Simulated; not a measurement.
# Quasiparticle gap of PtSSe/PtSSe (1T bilayer)

How far does one-shot GW move the PBEsol gap of PtSSe/PtSSe (1T bilayer)?

Method: PBEsol, then G0W0 on it, plane waves, PAW.

## (1) Set-up

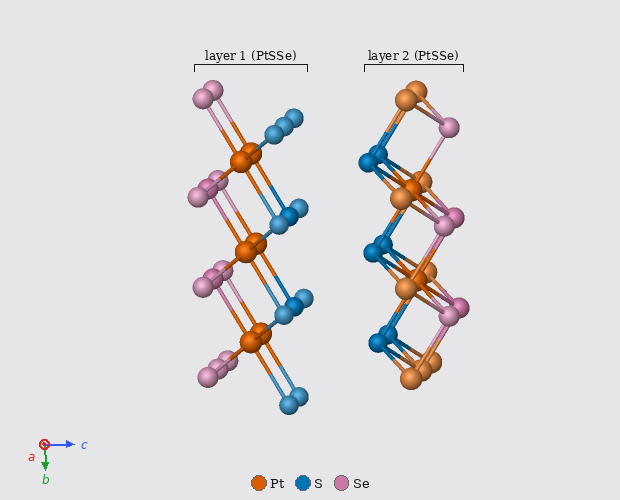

Start, viewed from the side, with the c axis across the page; platinum orange, sulfur blue, selenium pink. 1×2×1 cells are drawn. Some periodic images of atoms are drawn too.

The cell holds 6 atoms: 2 Pt, 2 S and 2 Se. Its edges and angles: a = 3.660 Å, b = 3.660 Å, c = 43.400 Å, α = 90.0°, β = 90.0°, γ = 120.0°. Regions: layer 1 (PtSSe), 3 atoms (1 Pt, 1 S and 1 Se); layer 2 (PtSSe), 3 atoms (1 Pt, 1 S and 1 Se). Vacuum lies along c.

Coordinates:

```cif
data_structure
_symmetry_space_group_name_H-M 'P 1'
_symmetry_Int_Tables_number 1
_cell_length_a 3.6600
_cell_length_b 3.6600
_cell_length_c 43.4000
_cell_angle_alpha 90.000
_cell_angle_beta 90.000
_cell_angle_gamma 120.000
_cell_volume 503.48
loop_
_atom_site_label
_atom_site_type_symbol
_atom_site_fract_x
_atom_site_fract_y
_atom_site_fract_z
_atom_site_occupancy
Pt1 Pt 0.00000 0.00000 0.43594 1
S2 S 0.33333 0.66667 0.46544 1
Se3 Se 0.66667 0.33333 0.40645 1
Pt4 Pt 0.66667 0.33333 0.56406 1
S5 S 0.00000 0.00000 0.53456 1
Se6 Se 0.33333 0.66667 0.59355 1
```

The start is a generated structure, not a measured one. At the settings of the band run the largest force is still 0.11 eV/Å. Spin-orbit coupling is left out unless a step names it. The Coulomb interaction is cut off across the vacuum.

## (2) Relaxation

A relaxation at this level of theory: leftover forces would pass straight into the levels.

This step: DFT, PBEsol-D3(BJ), plane waves, PAW; PAW set soft_1.

input.yaml

```yaml
crystal:
  lattice:
    - [3.66, 0.0, 0.0]
    - [-1.83, 3.1696529779, 0.0]
    - [0.0, 0.0, 43.4]
  atoms:
    - { symbol: Pt, position: [0.0, 0.0, 0.4359447004] }
    - { symbol: S, position: [0.3333333333, 0.6666666667, 0.465437788] }
    - { symbol: Se, position: [0.6666666667, 0.3333333333, 0.4064516129] }
    - { symbol: Pt, position: [0.6666666667, 0.3333333333, 0.5640552996] }
    - { symbol: S, position: [0.0, 0.0, 0.534562212] }
    - { symbol: Se, position: [0.3333333333, 0.6666666667, 0.5935483871] }
  periodic: [true, true, false]
kpoints:
  mp_grid: { grid: [6, 6, 1] }
hamiltonian:
  xc: pbesol
  dispersion: d3bj
  pseudopotentials: { kind: paw, paw: { folder: soft_1 }, xc_functional: pbe }
scf:
  occupations: { method: fermi_dirac, width: 0.02 }
relax:
  f_tol: 0.01
  max_steps: 100
  cell: {}
output:
  write_density: true
  write_potential: true
  elf: true
  volumetric_format: npy
```

The run is started by

```console
$ dft run input.yaml --threads 8 --pin off --max-ram 17510MiB --backend cpu --events-out ev --progress --plain --runs-dir out
```

Numbers of over 12 decimals in the logs are rounded to 6 here.

Output:

```text
Engine: dft, aarch64-unknown-linux-gnu
Pseudopotentials: kind: paw
Pseudopotential: Pt, paw, valence charge 18, recommended cutoff 420 eV (normal), soft_1/Pt.paw
Pseudopotential: S, paw, valence charge 6, recommended cutoff 420 eV (normal), soft_1/S.paw
Pseudopotential: Se, paw, valence charge 16, recommended cutoff 420 eV (normal), soft_1/Se.paw
Functional definition: PBEsol
  exchange = pbesol_x
  correlation = pbesol_c
Crystal: 6 atoms, lattice volume = 503.480 Å³
Basis set: ecut = 420 eV, 9769 PW (Γ), exchange–correlation on 50×50×600 points (8 copies of the dense FFT grid, shifted against one another)
Bands: 48, of which v1, the nominal top of the filled ones, is band 40 counted from 1 (39 counted from 0)
Symmetry: 6 space group operations
Space group: P3m1 (ITA 156), of the structure as read, at distance tolerance 8.0e-5 Å
k-points: 7 of 36 (time reversal used)
Non-local potential: Pt, projectors of the file, l = 0: 3, l = 1: 2, l = 2: 2, l = 3: 1
Non-local potential: S, projectors of the file, l = 0: 2, l = 1: 2, l = 2: 1
Non-local potential: Se, projectors of the file, l = 0: 2, l = 1: 2, l = 2: 3, l = 3: 1
PAW form: soft (Blöchl's): semilocal exchange-correlation on the pseudo side does not see the compensation charge
PAW frozen core: Pt, regenerated for the run's functional, and the local potential with it (the file was generated under x = pbe(κ = 0.804, μ = 0.219515), c = pbe(β = 0.066725))
PAW frozen core: S, regenerated for the run's functional, and the local potential with it (the file was generated under x = pbe(κ = 0.804, μ = 0.219515), c = pbe(β = 0.066725))
PAW frozen core: Se, regenerated for the run's functional, and the local potential with it (the file was generated under x = pbe(κ = 0.804, μ = 0.219515), c = pbe(β = 0.066725))
PAW one-centre angular grid: Pt, 590 points (default); XC on 64 Gauss nodes
PAW one-centre angular grid: S, 110 points (default); XC on 64 Gauss nodes
PAW one-centre angular grid: Se, 590 points (default); XC on 64 Gauss nodes
Initial density: superposition of atomic densities (neutral atoms: chi_scale 0, normalization atom)
Initial wavefunctions: pseudopotential atomic-orbital guess
Functional: x = pbesol(κ = 0.804, μ = 0.123457), c = pbesol(β = 0.046)
SCF iter   1: F=—  HF=-37394.992830 eV  |F-HF|=—  |Δ(HF+E_count)|=         —  Δρ=4.39e-2  dr2=1.19e1  ethr=3.10e-3  ⟨swp⟩=17.6  Hψ=2246  notcnv=0
preconditioner: auto → Resta (q_TF=auto, 2.008 Å⁻¹)  ε∞=2.5  [insulator: Δε(μ)=1.677 eV  Ē_g=8.942 eV  σ=0.020 eV  W_gap=1.00  n_scr=56 (ndim 8)  ℏωp=11.0 eV  f_vac=0.727  D(μ)=0.00/eV (n_scr^D=0)  ε∞_Penn≈2.5  vacuum switching on, ρ_ref=5.8e-3 e/Å³]
SCF iter   2: F=—  HF=-37394.060425 eV  |F-HF|=—  |Δ(HF+E_count)|=   9.32e-1  Δρ=2.65e-2  dr2=8.55e0  ethr=3.10e-3  ⟨swp⟩=4.4  Hψ=940  notcnv=0  defer=28
SCF iter   3: F=—  HF=-37392.851576 eV  |F-HF|=—  |Δ(HF+E_count)|=    1.21e0  Δρ=1.05e-2  dr2=1.03e0  ethr=3.10e-3  ⟨swp⟩=4.1  Hψ=769  notcnv=0  defer=18
SCF iter   4: F=—  HF=-37392.771728 eV  |F-HF|=—  |Δ(HF+E_count)|=   7.98e-2  Δρ=7.36e-3  dr2=2.10e-1  ethr=1.29e-3  ⟨swp⟩=3.3  Hψ=559  notcnv=0  defer=26
SCF iter   5: F=—  HF=-37392.757797 eV  |F-HF|=—  |Δ(HF+E_count)|=   1.39e-2  Δρ=2.93e-3  dr2=1.07e-1  ethr=2.63e-4  ⟨swp⟩=3.0  Hψ=486  notcnv=0  defer=26
SCF iter   6: F=—  HF=-37392.748206 eV  |F-HF|=—  |Δ(HF+E_count)|=   9.59e-3  Δρ=7.38e-4  dr2=1.47e-2  ethr=1.34e-4  ⟨swp⟩=2.9  Hψ=453  notcnv=0  defer=26
SCF iter   7: F=—  HF=-37392.747711 eV  |F-HF|=—  |Δ(HF+E_count)|=   4.95e-4  Δρ=2.85e-4  dr2=1.91e-3  ethr=1.83e-5  ⟨swp⟩=2.9  Hψ=545  notcnv=0  defer=26
SCF iter   8: F=—  HF=-37392.747708 eV  |F-HF|=—  |Δ(HF+E_count)|=   3.15e-6  Δρ=1.58e-4  dr2=3.08e-4  ethr=2.39e-6  ⟨swp⟩=2.4  Hψ=468  notcnv=0  defer=26
SCF iter   9: F=—  HF=-37392.747758 eV  |F-HF|=—  |Δ(HF+E_count)|=   5.01e-5  Δρ=7.41e-5  dr2=5.30e-5  ethr=3.85e-7  ⟨swp⟩=3.1  Hψ=596  notcnv=0  defer=26
SCF iter  10: F=—  HF=-37392.747698 eV  |F-HF|=—  |Δ(HF+E_count)|=   6.01e-5  Δρ=2.92e-5  dr2=8.71e-6  ethr=6.63e-8  ⟨swp⟩=2.9  Hψ=538  notcnv=0  defer=26
SCF iter  11: F=—  HF=-37392.747697 eV  |F-HF|=—  |Δ(HF+E_count)|=   6.77e-7  Δρ=1.17e-5  dr2=8.67e-7  ethr=1.09e-8  ⟨swp⟩=3.0  Hψ=554  notcnv=0  defer=26
SCF iter  12: F=—  HF=-37392.747698 eV  |F-HF|=—  |Δ(HF+E_count)|=   7.52e-7  Δρ=9.14e-6  dr2=1.22e-6  ethr=1.08e-9  ⟨swp⟩=3.0  Hψ=678  notcnv=0  defer=26
SCF iter  13: F=—  HF=-37392.747698 eV  |F-HF|=—  |Δ(HF+E_count)|=   5.36e-8  Δρ=3.11e-6  dr2=2.49e-7  ethr=1.08e-9  ⟨swp⟩=2.4  Hψ=435  notcnv=0  defer=26
SCF iter  14: F=-37392.747698 eV  HF=-37392.747698 eV  |F-HF|=1.05e-9  |Δ(HF+E_count)|=   2.18e-8  Δρ=1.05e-6  dr2=1.35e-8  ethr=1.25e-10  ⟨swp⟩=14.1  Hψ=2951  notcnv=0
SCF 1 converged in 14 iterations: F = -37392.747698 eV  dr2 = 1.35e-8
  greatest PAW one-centre occupation: 1.000 electrons in one spin orbital (limit 2), on the Pt atom at site 3 (counted from 0), in its partial waves of l = 0
relax step   1: F+E_penalty+E_count = -37392.74769786 eV  Δ(F+E_penalty+E_count) = +0.000e0 eV  max|allowed force component| = 1.160e0 eV/Å  Δτ_max = 0.0000 Å  P = -6.956 N/m  Ω = 503.480 Å³  fix = [c, alpha, beta]  reactions: c +0.000 N/m  (14 SCF iters, dr2 threshold 1.00e-7 eV, accepted)
[...]
relax step   2: F+E_penalty+E_count = -37393.00154803 eV  Δ(F+E_penalty+E_count) = -2.539e-1 eV  max|allowed force component| = 3.371e-1 eV/Å  Δτ_max = 0.1926 Å  P = +0.440 N/m  Ω = 485.352 Å³  energy of the carried Pulay correction = +1.096e-3 eV  fix = [c, alpha, beta]  reactions: c +0.000 N/m  (11 SCF iters, dr2 threshold 6.00e-7 eV, accepted)
[...]
relax step   3: F+E_penalty+E_count = -37393.05977136 eV  Δ(F+E_penalty+E_count) = -5.822e-2 eV  max|allowed force component| = 1.520e-1 eV/Å  Δτ_max = 0.1907 Å  P = +0.104 N/m  Ω = 480.150 Å³  energy of the carried Pulay correction = +1.418e-3 eV  fix = [c, alpha, beta]  reactions: c +0.000 N/m  (11 SCF iters, dr2 threshold 6.00e-7 eV, accepted)
[...]
relax step   4: F+E_penalty+E_count = -37393.06322976 eV  Δ(F+E_penalty+E_count) = -3.458e-3 eV  max|allowed force component| = 1.060e-1 eV/Å  Δτ_max = 0.1328 Å  P = +0.568 N/m  Ω = 484.533 Å³  energy of the carried Pulay correction = +1.146e-3 eV  fix = [c, alpha, beta]  reactions: c +0.000 N/m  (11 SCF iters, dr2 threshold 6.00e-7 eV, accepted)
[...]
relax step   5: F+E_penalty+E_count = -37393.06977395 eV  Δ(F+E_penalty+E_count) = -6.544e-3 eV  max|allowed force component| = 2.701e-2 eV/Å  Δτ_max = 0.0498 Å  P = -0.080 N/m  Ω = 485.671 Å³  energy of the carried Pulay correction = +1.076e-3 eV  fix = [c, alpha, beta]  reactions: c -0.000 N/m  (9 SCF iters, dr2 threshold 6.00e-7 eV, accepted)
[...]
relax step   6: F+E_penalty+E_count = -37393.06986290 eV  Δ(F+E_penalty+E_count) = -8.894e-5 eV  max|allowed force component| = 9.881e-3 eV/Å  Δτ_max = 0.0042 Å  P = +0.006 N/m  Ω = 485.464 Å³  energy of the carried Pulay correction = +1.089e-3 eV  fix = [c, alpha, beta]  reactions: c +0.000 N/m  (8 SCF iters, dr2 threshold 4.56e-8 eV, accepted)
[...]
relax step   7: F+E_penalty+E_count = -37393.06868846 eV  Δ(F+E_penalty+E_count) = +1.174e-3 eV  max|allowed force component| = 9.989e-3 eV/Å  Δτ_max = 0.0000 Å  P = +0.009 N/m  Ω = 485.464 Å³  fix = [c, alpha, beta]  reactions: c +0.000 N/m  stress off target by 9.13e-3 N/m on what of the cell is left free  SCF on the basis re-selected at this cell (its energy is not comparable with the rows above)  (9 SCF iters)
basis re-selected at this cell: Δ(F+E_penalty+E_count) = +1.174e-3 eV, ΔP = +0.004 N/m vs the last step (what re-selecting the basis moved, of the pressure what is left beyond the Pulay correction that the steps carried, after the strain that the cell walked since its last selection, with what the two solves' SCF thresholds leave and, on support functions, any second-order correction that the steps lacked; it is no m [...]
SCF converged after 9 iterations
Free energy (F): -37393.068688 eV
Harris-Foulkes:  -37393.068688 eV  (|F-HF|=4.00e-10)
Internal energy: -37393.068688 eV  (E = F + TS)
E sigma→0 (E₀):  -37393.068688 eV
Fermi energy:    -4.591724 eV
--- Per-component energies (eV) ---
  E_band       = -2644.797414
  E_kinetic    = 1625.850864
  E_local      = -399428.804754  (includes V_loc(G=0)·N_el)
  E_nonlocal   = -221.986254
  E_hartree    = 198653.700635
  E_xc         = -807.506054
  E_vxc        = -888.096015  (∫ρ·V_xc dr)
  E_paw        = -24049.169454  (= ΣΔE_a)
  E_vpaw       = -1039.163683  (= ΣTr[D̂ρ^β])
  E_aug_tail   = 0.001517  (compensation charges beyond the density's cutoff)
  E_ewald      = 186833.982207
  E_disp       = -1.852262  (pairwise vdW)
  E_core_change = 2.714865  (= ΣΔE_core)
  E_smearing   = -0.000000  (= −TS)
  E_closure    = -0.000000  (closes the sum)
  Σ components = -37393.068688   (vs F -37393.068688, Δ=0.00e0)
--- Forces (eV/Å), atoms counted from 1 ---
  atom   1  Pt     0.00000000    -0.00000000    -0.00998914
  atom   2  S     -0.00000000    -0.00000000     0.00304399
  atom   3  Se     0.00000000     0.00000000     0.00593432
  atom   4  Pt    -0.00000000    -0.00000000    -0.00467713
  atom   5  S      0.00000000    -0.00000000    -0.00089548
  atom   6  Se     0.00000000     0.00000000     0.00658337
  max |Σ_I F_I| component: 7.09e-8 eV/Å
--- 2D stress c σ (N/m, compression-positive) ---
        0.009128      -0.000000       0.000000
        0.000000       0.009128      -0.000000
        0.000000      -0.000000       0.000000
  P = ½ c Tr σ = 0.0091 N/m
--- Band table (eV; the first three rows and the last of 7) ---
  k-point 0: bands = [... 36 lower, -6.0053, -5.6913, -5.6913, -5.1535, -2.6803, -2.6803, -2.3327, -2.3327, ... 4 higher]
  k-point 1: bands = [... 36 lower, -6.0177, -5.9325, -5.6792, -4.9892, -3.8020, -3.5067, -3.0790, -2.6457, ... 4 higher]
  k-point 2: bands = [... 36 lower, -6.7510, -6.4174, -6.3516, -5.9689, -3.9059, -3.2682, -3.1751, -2.6569, ... 4 higher]
  k-point 6: bands = [... 36 lower, -6.7883, -6.7496, -6.4417, -6.2209, -4.2162, -3.9153, -3.5495, -2.9856, ... 4 higher]
  ° read free of the cell's end (the report's vacuum.weakly_bound_levels)
--- Relaxed structure (6 steps of the walk, 6 accepted, 1 SCFs on fresh bases) ---
  F+E_penalty+E_count = -37393.06868846 eV   max|allowed force component| = 9.989e-3 eV/Å   (the final SCF, on the basis selected at the relaxed cell)
  cell:  # Å, volume = 485.4636 Å³
    - [3.593918, 0.0, 0]
    - [-1.796959, 3.112424, 0]
    - [0, 0, 43.4]
  atoms:
    - { symbol: Pt, position: [0, 0, 0.445259] }
    - { symbol: S, position: [0.333333, 0.666667, 0.472827] }
    - { symbol: Se, position: [0.666667, 0.333333, 0.414347] }
    - { symbol: Pt, position: [0.666667, 0.333333, 0.554655] }
    - { symbol: S, position: [0, 0, 0.527342] }
    - { symbol: Se, position: [0.333333, 0.666667, 0.585570] }
```

Wall time 19 s (8 threads of Arm Neoverse V1, shared host); peak memory 1.1 GiB; 2.4 min of CPU time.

Relaxation path:

| step | energy less that of the first step (eV) | largest force component (eV/Å) | volume (Å³) |
| --- | --- | --- | --- |
| 1 | 0.0000 | 1.1599 | 503.48 |
| 2 | -0.2539 | 0.3371 | 485.35 |
| 3 | -0.3121 | 0.1520 | 480.15 |
| 4 | -0.3155 | 0.1060 | 484.53 |
| 5 | -0.3221 | 0.0270 | 485.67 |
| 6 | -0.3222 | 0.0099 | 485.46 |
| 7* | -0.3210 | 0.0100 | 485.46 |

Relaxation steps marked * repeat the geometry before them on a plane-wave basis chosen anew for their cell, so energy and pressure can jump there.

Forces are held to the 6 operations that the run works with; a distortion that breaks them can't arise in this run.

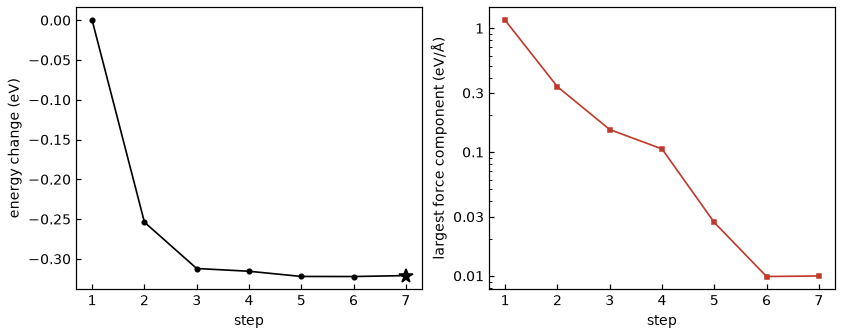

Energy and largest force along the relaxation. Stars mark steps on a basis chosen anew.

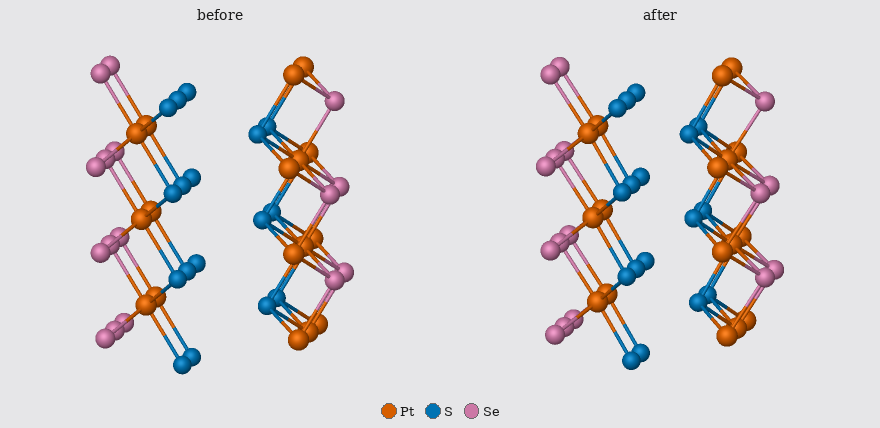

The structure before and after the relaxation, drawn at the same scale.

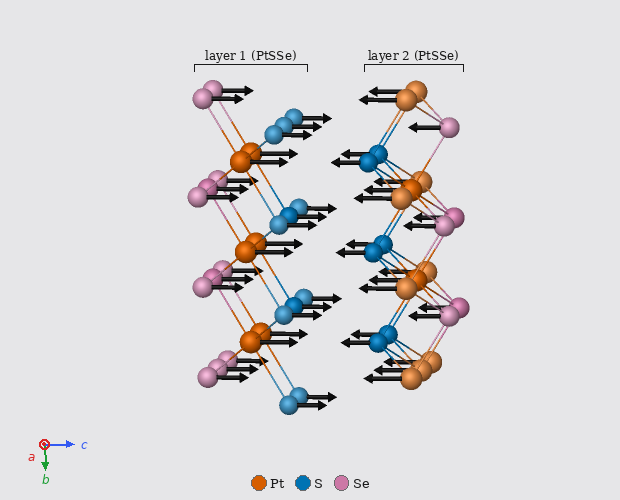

Displacements in the relaxation, exaggerated, measured against the changing cell; the longest in the cell stands for 0.41 Å. 1×2×1 cells are drawn. Some periodic images of atoms are drawn too.

| cell as run | before | after | change |
| --- | --- | --- | --- |
| a (Å) | 3.660 | 3.594 | -1.8 % |
| b (Å) | 3.660 | 3.594 | -1.8 % |

The atoms that moved most (Å, along periodic axes as changes of fractional coordinates times the final cell, across vacuum about the mean position):

| atom | dx | dy | dz | length |
| --- | --- | --- | --- | --- |
| Pt4 | 0.000 | 0.000 | -0.408 | 0.408 |
| Pt1 | 0.000 | 0.000 | 0.404 | 0.404 |
| Se6 | 0.000 | 0.000 | -0.346 | 0.346 |
| Se3 | 0.000 | 0.000 | 0.343 | 0.343 |
| S2 | 0.000 | 0.000 | 0.321 | 0.321 |
| S5 | 0.000 | 0.000 | -0.313 | 0.313 |

Final coordinates:

```xyz
6
Lattice="3.5939 0.0000 0.0000 -1.7970 3.1124 0.0000 0.0000 0.0000 43.4000" Properties=species:S:1:pos:R:3
Pt    0.0000    0.0000   19.3242
S     0.0000    2.0749   20.5207
Se    1.7970    1.0375   17.9827
Pt    1.7970    1.0375   24.0720
S     0.0000    0.0000   22.8866
Se    0.0000    2.0749   25.4137
```

[end of part 1 of 3]

[Paths, hosts, dates, memory and timing lines, banners, echoed tables and standing remarks are left out of the program output.]

[Logs are printed without paths, hosts, clocks, repeated set-up lines and the standing remarks that a program may print on its own settings, such as how far it seeks lower states.]

[Runs of the session that timed out or met a known fault of the program may be left out.]

[Cells called generated may have been cut or substituted from an entry of the Crystallography Open Database or the Materials Project.]

[Hosts, paths, dates, database ids (printed as entryN), source tags and the programs' standing remarks are cut or masked in the printed files.]
